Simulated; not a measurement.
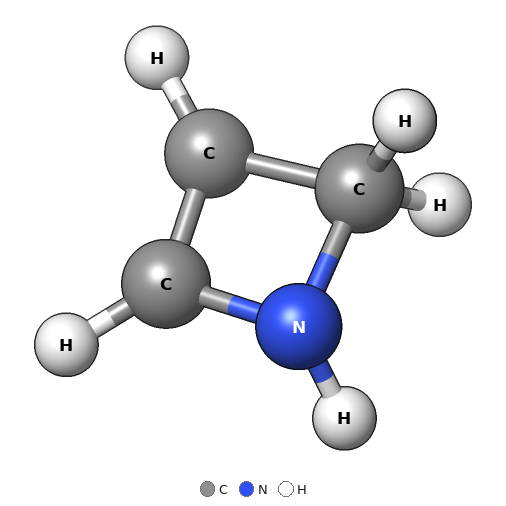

The structure as it stands in the input.

Input:

```yaml
crystal:
  periodic: [false, false, false]
  atoms:
    - {symbol: C, position_ang: [-0.624908, 0.791028, 0.003635]}
    - {symbol: C, position_ang: [0.673865, 0.792343, -0.323122]}
    - {symbol: N, position_ang: [0.856112, -0.612448, -0.306571]}
    - {symbol: C, position_ang: [-0.555682, -0.704658, 0.170337]}
    - {symbol: H, position_ang: [-1.422006, 1.517074, 0.006269]}
    - {symbol: H, position_ang: [1.419509, 1.528460, -0.600095]}
    - {symbol: H, position_ang: [1.562018, -0.976970, 0.324527]}
    - {symbol: H, position_ang: [-1.181589, -1.310987, -0.489567]}
    - {symbol: H, position_ang: [-0.638820, -1.070143, 1.197386]}
basis:
  gaussian: {orbitals: "6-31G*"}
hamiltonian: {xc: {name: revPBE}, dispersion: d4}
md: {timestep: 0.5 fs, n_steps: 20, ensemble: nve, temperature: 700, initial_velocities: maxwell_boltzmann, seed: 504}
```

Command:

```sh
dft run in.yaml --threads 2 --pin off --events-out ev --progress --plain --max-ram 4352MiB
```

Output (its end):

```
mean field -4678.71099296 eV, -171.9394576471 hartree, gradient 2.3e-5 eV, S^2 0.000000; 1 other end points of the search recorded, 0 dependent functions left out
the calculation of the forces begins
reference -4678.71101781 eV, -171.9394585604 hartree; 15, 15 occupied and 55, 55 virtual orbitals, 893 factors
md step    20: t =    10.00 fs  T =   333.7 K  F+E_penalty+E_count = -4679.25596993 eV  E_kin = 0.301905 eV  conserved = -4678.95406523 eV  (47 SCF iters, 3 dispersion substeps)
Total energy: -4679.25599478 eV, -171.9594860946 hartree
Atom 0 at    -0.635317     0.809776     0.089860 Å, force     1.680364    -0.468248    -1.833182 eV/Å
Atom 1 at     0.667532     0.799080    -0.410343 Å, force    -0.534780    -0.358239     2.478153 eV/Å
Atom 2 at     0.884674    -0.627595    -0.278361 Å, force    -1.086162     0.560182    -0.879067 eV/Å
Atom 3 at    -0.573771    -0.711904     0.150601 Å, force     1.047586     0.872388     0.221869 eV/Å
Atom 4 at    -1.391047     1.534224    -0.136498 Å, force    -0.894286     0.383296     0.168540 eV/Å
Atom 5 at     1.403154     1.602844    -0.534033 Å, force     0.198760    -0.280232    -0.511825 eV/Å
Atom 6 at     1.487264    -1.048163     0.418924 Å, force     0.859782     0.329277     0.340311 eV/Å
Atom 7 at    -1.063099    -1.290331    -0.605143 Å, force    -1.087799    -0.524758    -0.512360 eV/Å
Atom 8 at    -0.679015    -1.117988     1.150305 Å, force    -0.183465    -0.513666     0.527562 eV/Å
Dipole moment:     0.037404    -0.056362     0.195139 e Å
```

The calculation finished and met its thresholds.

The run behind this (9 atoms in its input) took 34 s (wall time) on 2 threads of Arm Neoverse N1. The host was shared, so the time is rough. The program was a development build.
